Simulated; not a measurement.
# CH2GeO2 (SMILES O=[C]1[O][GeH2]1): what the fields show

```xyz
6

O     1.4299   -1.5524    0.9754
C     0.5970   -0.9287    0.4243
O    -0.5012   -1.1191   -0.2134
Ge   -0.1270    0.8147   -0.1599
H    -0.0298    1.2653   -1.6247
H    -1.3269    1.4561    0.5520
```

Geometry: PBE0-D4/def2-TZVP.

The calculation used RKS PBE0-D4/def2-TZVPP.

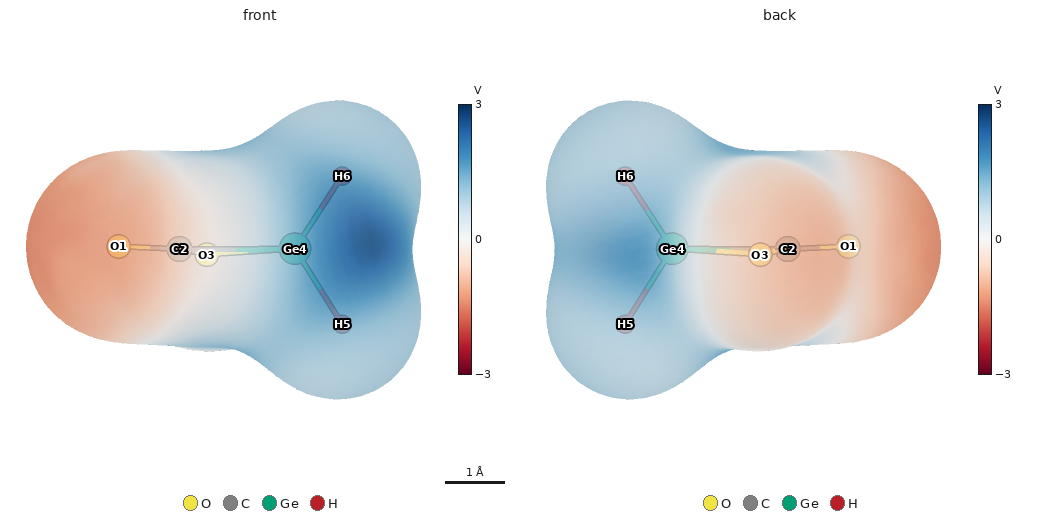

Figure 1. The molecular electrostatic potential painted on the density surface at 0.002 e/bohr³, seen from the front and from behind; the colour scale runs from red (negative) to blue (positive).

### Where is the surface potential most negative and most positive?

The most negative region (about −1.4 V, or −32 kcal/mol for a unit charge) lies over O1, the most positive (about +2.6 V, or +60 kcal/mol for a unit charge) over Ge4. O1 is a likely acceptor of a hydrogen bond.

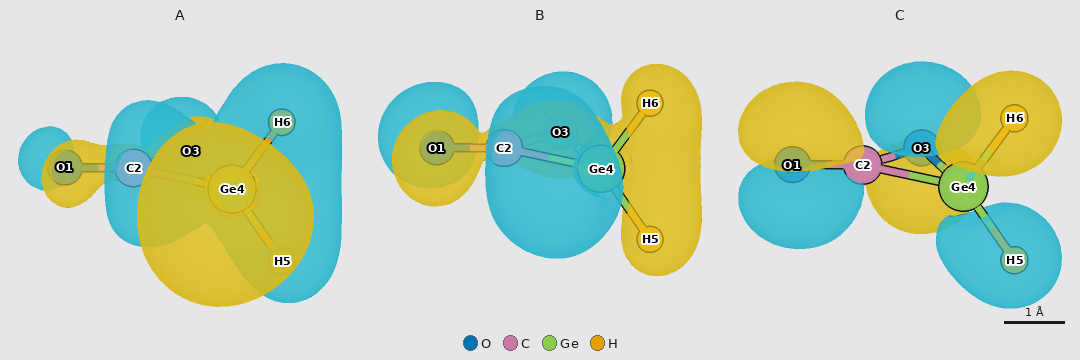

Figure 2. Three frontier orbitals at ±0.08 Å⁻³ᐟ² (yellow and cyan are the two phases), in no order.

### Which picture is the HOMO−1, the HOMO and the LUMO?

C is the HOMO−1 (−9.57 eV). By Hirshfeld shares it lies mainly on O3 (about 40 %), O1 (about 30 %), Ge4 (about 10 %) and C2 (about 10 %); largely a combination of lone pairs on O3 and O1. B is the HOMO (−7.37 eV). It lies mainly on Ge4 (about 35 %), O1 (about 25 %), O3 (about 15 %) and C2 (about 15 %). A is the LUMO (−2.13 eV). Its weight (Hirshfeld) is mainly on Ge4 (about 60 %), C2 (about 15 %), O3 (about 10 %), H5 (about 5 %) and H6 (about 5 %).

### What is the HOMO–LUMO gap?

5.24 eV between the orbital energies.

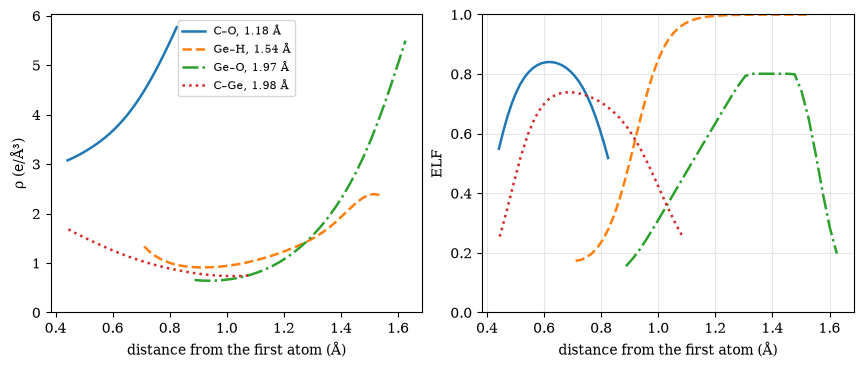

Figure 3. Total electron density and ELF along straight lines between neighbouring atoms. The curves leave out the atomic cores.

### What can be read from the curves?

C–O (1.18 Å): ρ at the midpoint is about 3.6 e/Å³; the ELF peaks at about 0.85 between the atoms; a multiple bond.
Ge–H (1.54 Å): ρ is about 1.1 e/Å³ halfway; the ELF climbs to about 1 towards the hydrogen.
Ge–O (1.97 Å): ρ at the midpoint is about 0.66 e/Å³; the ELF peaks at about 0.80 in the valence shell of O, 0.6 Å from its nucleus, and is about 0.30 at the midpoint.
C–Ge (1.98 Å): the density is about 0.74 e/Å³ at the midpoint; the ELF peaks at about 0.75 in the valence shell of C, 0.7 Å from its nucleus, and is about 0.45 at the midpoint.

The PBE0-D4/def2-TZVPP single point behind this (6 atoms in its input) took 6 s of wall time on 2 threads of Intel Xeon at 2.5 GHz. Command: `dft run in.yaml --threads 2 --pin off --events-out ev --progress --plain --max-ram 4352MiB`. The host was shared, so the time is rough. The program was a development build.
